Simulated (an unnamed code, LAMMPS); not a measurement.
# Amorphous 59Ga2O3-41P2O5 (mol %) (64 atoms) under strain, part 2 of 4

How stiff is amorphous 59Ga2O3-41P2O5 (mol %) (64 atoms), and how do its levels respond to strain?

unnamed code; Kohn-Sham DFT, PBE, PAW (set soft_1), plane waves.

The cell: 13 Ga, 9 P and 42 O. The quench rate of 100 K/ps is orders of magnitude faster than experiment. The network of bonds at the start is that of the classical potential that made the cell. Sampling is at Γ alone.

So far. Step 2 (Single point at the start): The r.m.s. force at the start is 1.0 eV/Å.

## (3) Cell and atoms relaxed

The cell is relaxed with the atoms, since the starting lattice needn't suit this functional.

input.yaml

```yaml
crystal:
  lattice:
    - [9.17491, 0.0, 0.0]
    - [0.0, 9.17491, 0.0]
    - [0.0, 0.0, 9.17491]
  atoms:
    [... the 64 atom lines of step 2 ...]
kpoints:
  mp_grid: { grid: [1, 1, 1] }
hamiltonian:
  xc: pbe
  pseudopotentials: { kind: paw, paw: { folder: soft_1 } }
scf:
  occupations: { method: fixed }
output:
  forces: true
relax:
  f_tol: 0.05
  max_steps: 150
  cell: {}
```

Started as:

```bash
> dft run input.yaml --threads 4 --pin off --max-ram 8192MiB --backend cpu --events-out ev --progress --plain --runs-dir out
```

Numbers of over 12 decimals in the logs are rounded to 6 here.

Log:

```text
[...]
Crystal: 64 atoms, lattice volume = 772.335 Å³
Basis set: ecut = 420 eV, 15203 PW (Γ), exchange–correlation on 128×128×128 points (8 copies of the dense FFT grid, shifted against one another)
Bands: 297, of which v1, the nominal top of the filled ones, is band 233 counted from 1 (232 counted from 0)
Symmetry: 1 space group operations
[...]
k-points: 1
[...]
SCF iter   1: F=—  HF=-79854.892884 eV  |F-HF|=—  |Δ(HF+E_count)|=         —  Δρ=1.26e-1  dr2=8.72e1  ethr=3.10e-3  ⟨swp⟩=5.0  Hψ=1054  notcnv=0  defer=61
[...]
SCF iter  13: F=—  HF=-79826.867798 eV  |F-HF|=—  |Δ(HF+E_count)|=   7.28e-7  Δρ=6.00e-6  dr2=2.40e-7  ethr=2.15e-11  ⟨swp⟩=6.0  Hψ=950  notcnv=0
SCF iter  14: F=-79826.867798 eV  HF=-79826.867798 eV  |F-HF|=1.47e-9  |Δ(HF+E_count)|=   2.59e-8  Δρ=1.78e-6  dr2=2.24e-8  ethr=2.15e-11  ⟨swp⟩=3.0  Hψ=1005  notcnv=0
SCF 1 converged in 14 iterations: F = -79826.867798 eV  dr2 = 2.24e-8
[...]
relax step   1: F+E_penalty+E_count = -79826.86779813 eV  Δ(F+E_penalty+E_count) = +0.000e0 eV  max|allowed force component| = 3.423e0 eV/Å  Δτ_max = 0.0000 Å  P = -0.657 GPa  Ω = 772.335 Å³  (14 SCF iters, dr2 threshold 1.00e-7 eV, accepted)
[... from here on, the SCF cycles and remarks between the steps are left out ...]
relax step   2: F+E_penalty+E_count = -79829.65419684 eV  Δ(F+E_penalty+E_count) = -2.786e0 eV  max|allowed force component| = 1.850e0 eV/Å  Δτ_max = 0.1258 Å  P = +0.554 GPa  Ω = 755.333 Å³  energy of the carried Pulay correction = +4.032e-2 eV  (8 SCF iters, dr2 threshold 6.40e-6 eV, accepted)
relax step   3: F+E_penalty+E_count = -79830.62188426 eV  Δ(F+E_penalty+E_count) = -9.677e-1 eV  max|allowed force component| = 7.471e-1 eV/Å  Δτ_max = 0.1111 Å  P = +0.992 GPa  Ω = 744.609 Å³  energy of the carried Pulay correction = +6.621e-2 eV  (8 SCF iters, dr2 threshold 6.40e-6 eV, accepted)
relax step   4: F+E_penalty+E_count = -79830.96038789 eV  Δ(F+E_penalty+E_count) = -3.385e-1 eV  max|allowed force component| = 6.495e-1 eV/Å  Δτ_max = 0.2000 Å  P = +0.239 GPa  Ω = 748.478 Å³  energy of the carried Pulay correction = +5.683e-2 eV  (9 SCF iters, dr2 threshold 6.40e-6 eV, accepted)
relax step   5: F+E_penalty+E_count = -79831.22747078 eV  Δ(F+E_penalty+E_count) = -2.671e-1 eV  max|allowed force component| = 3.905e-1 eV/Å  Δτ_max = 0.2000 Å  P = -0.138 GPa  Ω = 751.699 Å³  energy of the carried Pulay correction = +4.905e-2 eV  (8 SCF iters, dr2 threshold 6.40e-6 eV, accepted)
relax step   6: F+E_penalty+E_count = -79831.41826148 eV  Δ(F+E_penalty+E_count) = -1.908e-1 eV  max|allowed force component| = 2.358e-1 eV/Å  Δτ_max = 0.2000 Å  P = +0.044 GPa  Ω = 753.711 Å³  energy of the carried Pulay correction = +4.421e-2 eV  (8 SCF iters, dr2 threshold 6.40e-6 eV, accepted)
relax step   7: F+E_penalty+E_count = -79831.43804830 eV  Δ(F+E_penalty+E_count) = -1.979e-2 eV  max|allowed force component| = 3.275e-1 eV/Å  Δτ_max = 0.1959 Å  P = -0.040 GPa  Ω = 757.499 Å³  energy of the carried Pulay correction = +3.513e-2 eV  (8 SCF iters, dr2 threshold 3.47e-6 eV, accepted)
relax step   8: F+E_penalty+E_count = -79831.46954363 eV  Δ(F+E_penalty+E_count) = -3.150e-2 eV  max|allowed force component| = 3.510e-1 eV/Å  Δτ_max = 0.2000 Å  P = -0.357 GPa  Ω = 765.045 Å³  energy of the carried Pulay correction = +1.718e-2 eV  (8 SCF iters, dr2 threshold 6.40e-6 eV, accepted)
relax step   9: F+E_penalty+E_count = -79831.52346568 eV  Δ(F+E_penalty+E_count) = -5.392e-2 eV  max|allowed force component| = 1.285e-1 eV/Å  Δτ_max = 0.0536 Å  P = +0.345 GPa  Ω = 759.681 Å³  energy of the carried Pulay correction = +2.992e-2 eV  (7 SCF iters, dr2 threshold 6.40e-6 eV, accepted)
relax step  10: F+E_penalty+E_count = -79831.50817578 eV  Δ(F+E_penalty+E_count) = +1.529e-2 eV  max|allowed force component| = 2.132e-1 eV/Å  Δτ_max = 0.2000 Å  P = -0.083 GPa  Ω = 763.461 Å³  energy of the carried Pulay correction = +2.093e-2 eV  (9 SCF iters, dr2 threshold 1.03e-6 eV, rejected (line search))
relax step  11: F+E_penalty+E_count = -79831.53771268 eV  Δ(F+E_penalty+E_count) = -1.425e-2 eV  max|allowed force component| = 1.405e-1 eV/Å  Δτ_max = 0.0951 Å  P = -0.157 GPa  Ω = 763.203 Å³  energy of the carried Pulay correction = +2.154e-2 eV  (13 SCF iters, accepted)
relax step  12: F+E_penalty+E_count = -79831.55198358 eV  Δ(F+E_penalty+E_count) = -1.427e-2 eV  max|allowed force component| = 6.556e-2 eV/Å  Δτ_max = 0.1000 Å  P = +0.059 GPa  Ω = 762.109 Å³  energy of the carried Pulay correction = +2.414e-2 eV  (8 SCF iters, dr2 threshold 1.23e-6 eV, accepted)
relax step  13: F+E_penalty+E_count = -79831.55137541 eV  Δ(F+E_penalty+E_count) = +6.082e-4 eV  max|allowed force component| = 8.400e-2 eV/Å  Δτ_max = 0.0756 Å  P = -0.087 GPa  Ω = 763.425 Å³  energy of the carried Pulay correction = +2.102e-2 eV  (9 SCF iters, dr2 threshold 2.69e-7 eV, accepted)
[...]
relax step  30: F+E_penalty+E_count = -79832.07740355 eV  Δ(F+E_penalty+E_count) = -6.816e-2 eV  max|allowed force component| = 1.555e-1 eV/Å  Δτ_max = 0.0975 Å  P = -0.085 GPa  Ω = 779.940 Å³  energy of the carried Pulay correction = -1.775e-2 eV  (13 SCF iters, accepted)
relax step  31: F+E_penalty+E_count = -79832.11606525 eV  Δ(F+E_penalty+E_count) = -3.866e-2 eV  max|allowed force component| = 1.005e-1 eV/Å  Δτ_max = 0.1000 Å  P = -0.019 GPa  Ω = 779.709 Å³  energy of the carried Pulay correction = -1.721e-2 eV  (8 SCF iters, dr2 threshold 1.51e-6 eV, accepted)
relax step  32: F+E_penalty+E_count = -79832.14152347 eV  Δ(F+E_penalty+E_count) = -2.546e-2 eV  max|allowed force component| = 9.045e-2 eV/Å  Δτ_max = 0.1500 Å  P = -0.010 GPa  Ω = 779.350 Å³  energy of the carried Pulay correction = -1.638e-2 eV  (9 SCF iters, dr2 threshold 6.31e-7 eV, accepted)
relax step  33: F+E_penalty+E_count = -79832.14325770 eV  Δ(F+E_penalty+E_count) = -1.734e-3 eV  max|allowed force component| = 1.085e-1 eV/Å  Δτ_max = 0.0757 Å  P = -0.031 GPa  Ω = 779.175 Å³  energy of the carried Pulay correction = -1.597e-2 eV  (8 SCF iters, dr2 threshold 5.11e-7 eV, accepted)
relax step  34: F+E_penalty+E_count = -79832.15565051 eV  Δ(F+E_penalty+E_count) = -1.239e-2 eV  max|allowed force component| = 7.616e-2 eV/Å  Δτ_max = 0.0844 Å  P = +0.019 GPa  Ω = 778.626 Å³  energy of the carried Pulay correction = -1.469e-2 eV  (8 SCF iters, dr2 threshold 7.36e-7 eV, accepted)
relax step  35: F+E_penalty+E_count = -79832.15872565 eV  Δ(F+E_penalty+E_count) = -3.075e-3 eV  max|allowed force component| = 5.405e-2 eV/Å  Δτ_max = 0.0388 Å  P = +0.025 GPa  Ω = 778.308 Å³  energy of the carried Pulay correction = -1.395e-2 eV  (8 SCF iters, dr2 threshold 3.62e-7 eV, accepted)
relax step  36: F+E_penalty+E_count = -79832.15982928 eV  Δ(F+E_penalty+E_count) = -1.104e-3 eV  max|allowed force component| = 6.164e-2 eV/Å  Δτ_max = 0.0307 Å  P = -0.063 GPa  Ω = 778.241 Å³  energy of the carried Pulay correction = -1.380e-2 eV  (8 SCF iters, dr2 threshold 1.83e-7 eV, accepted)
relax step  37: F+E_penalty+E_count = -79832.16258300 eV  Δ(F+E_penalty+E_count) = -2.754e-3 eV  max|allowed force component| = 3.577e-2 eV/Å  Δτ_max = 0.0243 Å  P = -0.008 GPa  Ω = 777.789 Å³  energy of the carried Pulay correction = -1.275e-2 eV  (8 SCF iters, dr2 threshold 2.37e-7 eV, accepted)
relax step  38: F+E_penalty+E_count = -79832.23447455 eV  Δ(F+E_penalty+E_count) = -7.189e-2 eV  max|allowed force component| = 3.620e-2 eV/Å  Δτ_max = 0.0000 Å  P = +0.162 GPa  Ω = 777.789 Å³  stress off target by 5.56e-1 GPa  SCF on the basis re-selected at this cell (its energy is not comparable with the rows above)  (8 SCF iters)
relax step  39: F+E_penalty+E_count = -79832.23802128 eV  Δ(F+E_penalty+E_count) = -3.547e-3 eV  max|allowed force component| = 8.487e-2 eV/Å  Δτ_max = 0.0366 Å  P = +0.012 GPa  Ω = 780.128 Å³  energy of the carried Pulay correction = -6.332e-3 eV  (8 SCF iters, dr2 threshold 7.74e-7 eV, accepted)
relax step  40: F+E_penalty+E_count = -79832.24087023 eV  Δ(F+E_penalty+E_count) = -2.849e-3 eV  max|allowed force component| = 4.275e-2 eV/Å  Δτ_max = 0.0261 Å  P = +0.003 GPa  Ω = 780.019 Å³  energy of the carried Pulay correction = -6.097e-3 eV  (8 SCF iters, dr2 threshold 4.50e-7 eV, accepted)
relax step  41: F+E_penalty+E_count = -79832.24150817 eV  Δ(F+E_penalty+E_count) = -6.379e-4 eV  max|allowed force component| = 2.243e-2 eV/Å  Δτ_max = 0.0142 Å  P = +0.008 GPa  Ω = 780.207 Å³  energy of the carried Pulay correction = -6.567e-3 eV  (9 SCF iters, dr2 threshold 6.84e-9 eV, accepted)
relax step  42: F+E_penalty+E_count = -79832.25052210 eV  Δ(F+E_penalty+E_count) = -9.014e-3 eV  max|allowed force component| = 2.232e-2 eV/Å  Δτ_max = 0.0000 Å  P = +0.015 GPa  Ω = 780.207 Å³  stress off target by 6.68e-2 GPa  SCF on the basis re-selected at this cell (its energy is not comparable with the rows above)  (6 SCF iters)
relax step  43: F+E_penalty+E_count = -79832.25005747 eV  Δ(F+E_penalty+E_count) = +4.646e-4 eV  max|allowed force component| = 1.558e-2 eV/Å  Δτ_max = 0.0197 Å  P = -0.003 GPa  Ω = 780.650 Å³  energy of the carried Pulay correction = -1.219e-3 eV  (9 SCF iters, dr2 threshold 1.11e-8 eV, accepted)
relax step  44: F+E_penalty+E_count = -79832.25152278 eV  Δ(F+E_penalty+E_count) = -1.465e-3 eV  max|allowed force component| = 1.559e-2 eV/Å  Δτ_max = 0.0000 Å  P = -0.002 GPa  Ω = 780.650 Å³  stress off target by 1.61e-2 GPa  SCF on the basis re-selected at this cell (its energy is not comparable with the rows above)  (5 SCF iters)
[...]
SCF converged after 5 iterations
Free energy (F): -79832.251523 eV
[...]
Internal energy: -79832.251523 eV  (E = F + TS)
E sigma→0 (E₀):  -79832.251523 eV
Fermi energy:    4.673303 eV
[...]
Σ components = -79832.251523   (vs F -79832.251523, Δ=0.00e0)
--- Forces (eV/Å), atoms counted from 1 ---
  atom   1  Ga    -0.00402689    -0.00277128    -0.00147598
  atom   2  Ga    -0.00516868    -0.00471051     0.00166256
  atom   3  Ga     0.00710611    -0.00366877    -0.00131919
  atom   4  Ga     0.00242345    -0.00111545    -0.00250479
[...]
atom  64  O     -0.00726207     0.00085783     0.00430967
  max |Σ_I F_I| component: 1.08e-5 eV/Å
--- Stress (GPa, compression-positive) ---
       -0.002436       0.011099       0.002621
        0.011100       0.005990       0.007813
        0.002622       0.007813      -0.010064
  P = ⅓ Tr σ = -0.0022 GPa (-0.022 kbar)
--- Relaxed structure (41 steps of the walk, 37 accepted, 3 SCFs on fresh bases) ---
  F+E_penalty+E_count = -79832.25152278 eV   max|allowed force component| = 1.559e-2 eV/Å   (the final SCF, on the basis selected at the relaxed cell)
  cell:  # Å, volume = 780.6500 Å³
    - [9.126275, 0.271947, 0.116590]
    - [0.271947, 9.681746, 0.034995]
    - [0.116590, 0.034995, 8.844046]
  atoms:
    - { symbol: Ga, position: [0.481670, 0.087676, 0.310667] }
    - { symbol: Ga, position: [0.715962, 0.152300, -0.028677] }
    - { symbol: Ga, position: [0.303095, 0.658058, 0.612695] }
    - { symbol: Ga, position: [0.482620, 0.636881, 0.287514] }
[...]
- { symbol: O, position: [0.666633, 0.736234, 0.251788] }
```

Elapsed: 2.9 min, on 4 threads of Intel Xeon Platinum 8488C (Sapphire Rapids), shared host; peak memory 1 GiB.

The relaxation converged after 41 steps, with a largest force component of 0.016 eV/Å.

## (4) Single point at the relaxed geometry

One more single point at the end of the walk gives the fuller output and checks the residual forces.

input.yaml

```yaml
crystal:
  lattice:
    - [9.12627, 0.27195, 0.11659]
    - [0.27195, 9.68175, 0.035]
    - [0.11659, 0.035, 8.84405]
  atoms:
    - { symbol: Ga, position: [0.48167, 0.08768, 0.31067] }
    - { symbol: Ga, position: [0.71596, 0.1523, 0.97132] }
    - { symbol: Ga, position: [0.30309, 0.65806, 0.61269] }
    - { symbol: Ga, position: [0.48262, 0.63688, 0.28751] }
    - { symbol: Ga, position: [0.6692, 0.44731, 0.0517] }
    - { symbol: Ga, position: [0.77601, 0.09206, 0.32163] }
    [... 52 atom lines left out ...]
    - { symbol: O, position: [0.94597, 0.196, 0.30143] }
    - { symbol: O, position: [0.17459, 0.79776, 0.71207] }
    - { symbol: O, position: [0.63009, 0.14115, 0.16932] }
    - { symbol: O, position: [0.1224, 0.64762, 0.49412] }
    - { symbol: O, position: [0.35561, 0.22587, 0.39635] }
    - { symbol: O, position: [0.66663, 0.73623, 0.25179] }
kpoints:
  mp_grid: { grid: [1, 1, 1] }
hamiltonian:
  xc: pbe
  pseudopotentials: { kind: paw, paw: { folder: soft_1 } }
scf:
  occupations: { method: fixed }
output:
  forces: true
  stress: true
  populations: true
  dos:
    method: { smearing: { sigma: 0.1 } }
    de: 0.1
    projected: { site_lists: { Ga: [Ga], O: [O], P: [P] } }
  eigenvalues: true
  write_density: true
  write_potential: true
  volumetric_format: npy
  elf: true
```

Log:

```text
[...]
Crystal: 64 atoms, lattice volume = 780.650 Å³
Basis set: ecut = 420 eV, 15253 PW (Γ), exchange–correlation on 128×144×120 points (8 copies of the dense FFT grid, shifted against one another)
Bands: 297, of which v1, the nominal top of the filled ones, is band 233 counted from 1 (232 counted from 0)
Symmetry: 1 space group operations
[...]
k-points: 1
[...]
SCF iter   1: F=—  HF=-79861.115952 eV  |F-HF|=—  |Δ(HF+E_count)|=         —  Δρ=1.25e-1  dr2=8.94e1  ethr=3.10e-3  ⟨swp⟩=5.0  Hψ=1129  notcnv=0  defer=61
[...]
SCF iter  13: F=-79832.251518 eV  HF=-79832.251518 eV  |F-HF|=6.36e-9  |Δ(HF+E_count)|=   6.93e-8  Δρ=2.15e-6  dr2=3.55e-8  ethr=2.15e-11  ⟨swp⟩=22.0  Hψ=3100  notcnv=0
SCF 1 converged in 13 iterations: F = -79832.251518 eV  dr2 = 3.55e-8
[...]
SCF converged after 13 iterations
Free energy (F): -79832.251518 eV
[...]
Internal energy: -79832.251518 eV  (E = F + TS)
E sigma→0 (E₀):  -79832.251518 eV
Fermi energy:    4.673327 eV
[...]
--- Forces (eV/Å), atoms counted from 1 ---
  atom   1  Ga    -0.00336758    -0.00311481    -0.00162055
  atom   2  Ga    -0.00534845    -0.00423622     0.00234727
  atom   3  Ga     0.00804037    -0.00341465    -0.00072888
  atom   4  Ga     0.00228428    -0.00108470    -0.00194612
  atom   5  Ga    -0.00007750    -0.01008676     0.00376825
  atom   6  Ga    -0.00331177     0.00770244     0.00330751
  atom   7  Ga    -0.00174227     0.00085392     0.00427658
  atom   8  Ga    -0.00187203     0.00506473    -0.00232954
  atom   9  Ga     0.00046940     0.00283725    -0.00429161
  atom  10  Ga    -0.00152586    -0.00674742     0.00096049
  atom  11  Ga    -0.00351846     0.00800240    -0.00282762
  atom  12  Ga     0.00029707     0.00184960     0.00278406
  atom  13  Ga    -0.00174436    -0.01293968     0.00842200
  atom  14  P      0.01634097     0.00608451     0.00437505
[...]
atom  63  O     -0.00441550     0.00531532     0.00215889
  atom  64  O     -0.00625140     0.00128107     0.00413701
  max |Σ_I F_I| component: 3.05e-5 eV/Å
--- Stress (GPa, compression-positive) ---
       -0.001578       0.011706       0.001489
        0.011707       0.004350       0.008316
        0.001490       0.008315      -0.010494
  P = ⅓ Tr σ = -0.0026 GPa (-0.026 kbar)
--- Band table (eV) ---
[...]
--- Löwdin populations: 64 sites ---
  site symbol       q [e]
     0     Ga     11.8309
     1     Ga     11.8815
     2     Ga     11.9174
[...]
63      O      6.7218
  spilling = 0.008696 (of n_electrons = 466.000000)
```

The job ended after 7.2 s (4 threads; peak memory 1.1 GiB; 26 s of CPU time).

The run gave:

* free energy: -79832.2515 eV
* free energy per atom: -1247.3789 eV/atom
* SCF cycles: 13
* pressure: -0.002574 GPa
* r.m.s. force component: 0.00443 eV/Å
* longest force: 0.01798 eV/Å
* Fermi energy: 4.673 eV
* gap (highest filled to lowest empty level): 2.836 eV
* spilling of the projection: 0.008696

Löwdin charges by element and coordination (they lack the spilled electrons, 0.063 e an atom on average):

```csv
element,coordination,atoms,mean charge (e),spread,least,most
Ga,all,13,1.12,0.0278,1.08,1.17
Ga,4,4,1.16,0.0108,1.14,1.17
Ga,5,8,1.10,0.0173,1.08,1.13
Ga,6,1,1.11,0,1.11,1.11
O,all,42,-0.701,0.0132,-0.731,-0.672
O,2,28,-0.706,0.0106,-0.731,-0.683
O,3,14,-0.692,0.0125,-0.711,-0.672
P,all,9,2.10,0.0122,2.08,2.12
```

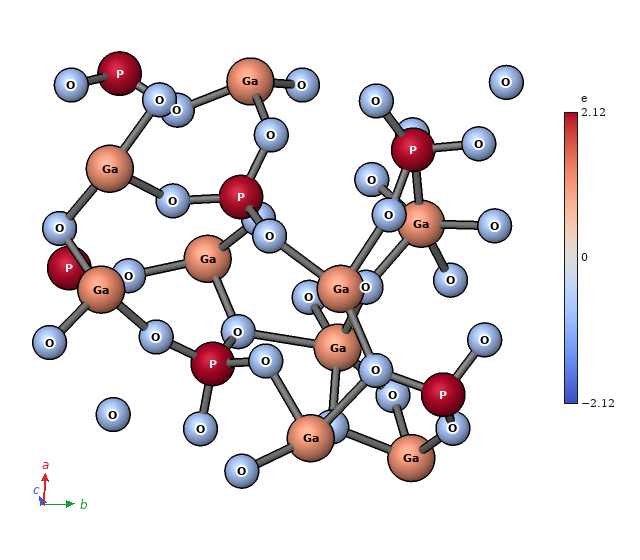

Atoms coloured by Löwdin charge. Drawn is a slice 6 Å thick, seen along the normal of the ab plane. Bonds to atoms that aren't drawn are left out.

Density of states as counts of states in windows of 1 eV (from the Fermi level), total and the larger projections:

```csv
from (eV),to (eV),total,O p,Ga p,Ga s,O s,P p
-10,-9,2.0,1.1,0.1,0.3,0.2,0.0
-9,-8,12.0,6.8,0.5,1.3,1.4,0.2
-8,-7,10.0,6.1,0.4,1.4,0.8,0.6
-7,-6,16.9,10.9,0.9,1.9,1.0,1.6
-6,-5,24.9,16.9,1.9,0.6,1.5,3.3
-5,-4,22.9,16.6,1.8,0.6,1.4,2.0
-4,-3,26.9,21.8,1.8,0.5,1.2,1.0
-3,-2,40.9,36.4,1.6,0.3,0.8,0.7
-2,-1,47.9,44.9,0.7,0.2,0.5,0.5
-1,0,45.5,43.9,0.4,0.1,0.3,0.2
0,1,2.0,1.9,0.0,0.0,0.0,0.0
1,2,0.0,0.0,0.0,0.0,0.0,0.0
2,3,1.9,0.2,0.0,1.1,0.5,0.0
3,4,0.1,0.0,0.0,0.0,0.0,0.0
4,5,6.1,1.3,0.5,2.9,0.9,0.3
```

With fixed occupations the program's Fermi level is the highest filled level; weight inside the gap is the broadening of levels at its edges.

Between -22 and -10 eV lie 214 more states.

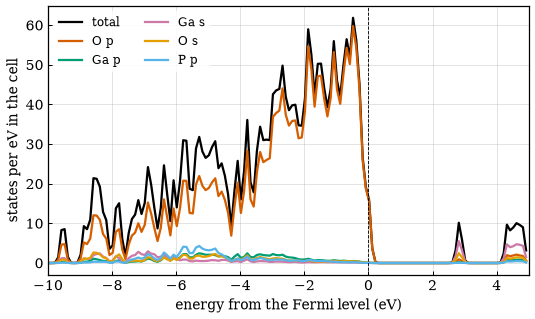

Total and projected density of states, with the broadening of the input.

The levels nearest the highest filled one (over half full), pooled over k-points and spins:

```csv
level less the highest filled one (eV),occupation
-0.329,2
-0.276,2
-0.244,2
-0.233,2
-0.0646,2
0,2
2.84,0
4.35,0
4.57,0
4.78,0
5.07,0
5.21,0
```

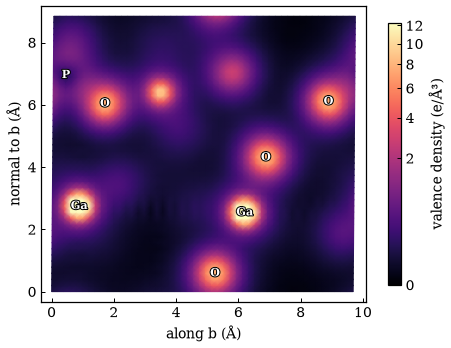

Valence density in the bc plane at fractional x = 0.464, with atoms of Ga and P and O within 0.2 Å of it. It is the smooth field of the valence electrons, not physical close to the nuclei. The colour scale is stretched toward low values.

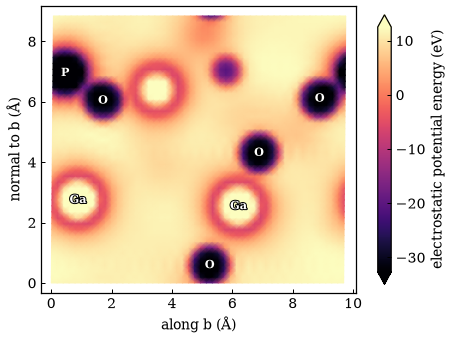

Electrostatic potential energy in the bc plane at fractional x = 0.464, with atoms of Ga and P and O within 0.2 Å of it. With pseudopotentials it is smooth inside the atoms' cores, unlike the true potential.

Filled and empty levels are parted by 2.84 eV (at Γ alone); a semilocal functional tends to put such gaps too low. In a disordered cell it changes from sample to sample, and tail or defect levels can set it. Mean Löwdin charges: Ga +1.12, O -0.70, P +2.10 e (they miss 0.87 % of the electrons, so they add up to more than the cell's charge). The largest share in the top eV of filled states is O p (97 % of the projected weight), and in the lowest eV of empty states Ga s (55 % of the projected weight).

[end of part 2 of 4]

[Logs are printed without paths, hosts, clocks, repeated set-up lines and the standing remarks that a program may print on its own settings, such as how far it seeks lower states.]

[Hosts, paths, dates, database ids (printed as entryN), source tags and the programs' standing remarks are cut or masked in the printed files.]
